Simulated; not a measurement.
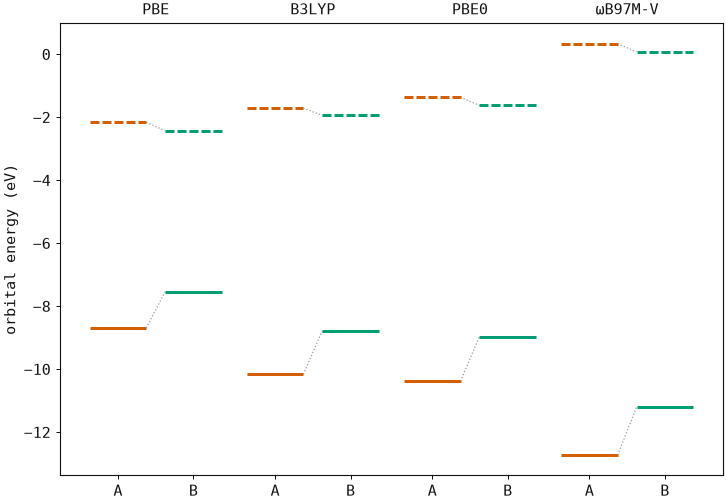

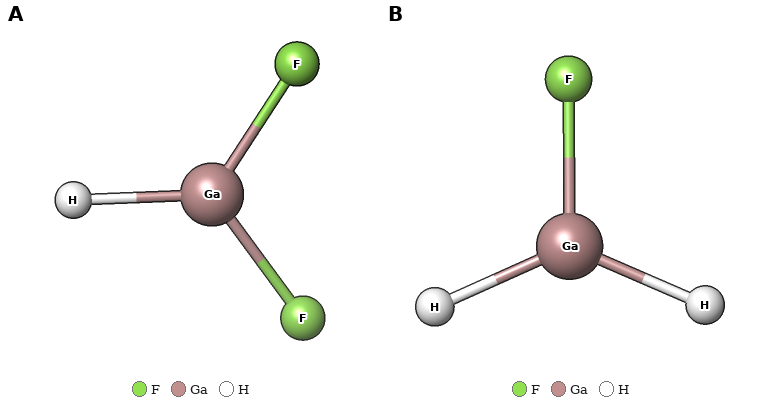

One change: A, GaHF₂ (SMILES [F][GaH][F]), becomes B, GaH₂F (SMILES [F][GaH2]). F on Ga is replaced by H. HOMO (solid) and LUMO (dashed) computed in def2-TZVPP at PBE0-D4/def2-TZVP geometries, both minima by their frequencies, gas phase. Empty levels above zero depend strongly on the basis.

### What does the change do to HOMO and LUMO?

PBE: the HOMO rises by 1.15 eV, the LUMO falls by 0.26 eV, and the separation goes from 6.53 to 5.12 eV. B3LYP: the HOMO rises by 1.38 eV, the LUMO falls by 0.23 eV, and the separation goes from 8.46 to 6.84 eV. PBE0: the HOMO rises by 1.42 eV, the LUMO falls by 0.26 eV, and the separation goes from 9.02 to 7.34 eV. ωB97M-V: the HOMO rises by 1.51 eV, the LUMO falls by 0.25 eV, and the separation goes from 13.05 to 11.29 eV.

### Do the functionals agree on the effect?

They agree on the direction for both levels; the HOMO shift lies between 1.15 and 1.51 eV and the LUMO shift between −0.26 and −0.23 eV, while the separations themselves differ by up to 6.5 eV between functionals.
